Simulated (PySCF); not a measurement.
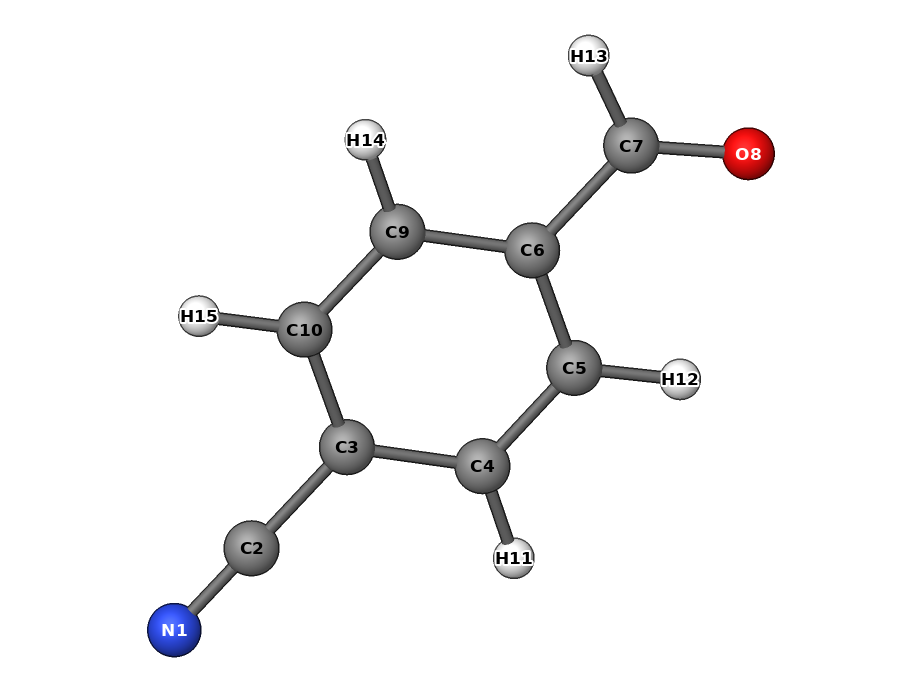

The questions are on isotropic NMR shieldings of the H atoms. Computed geometry: PBE0-D3(BJ)/def2-SVP optimisation. No frequency run is at hand to confirm it as a minimum. Level of theory: GIAO PBE0/pcSseg-1 NMR shielding, non-relativistic, gas phase (PySCF 2.14.0).

Give the isotropic NMR shieldings of the H atoms atom by atom.

```csv
atom,σ (ppm)
H11,23.35
H12,22.84
H13,21.32
H14,23.49
H15,23.33
```

Cost: the PBE0/pcSseg-1 NMR shielding run behind this (15 atoms in its input) took 24 s on one thread (processor not recorded).
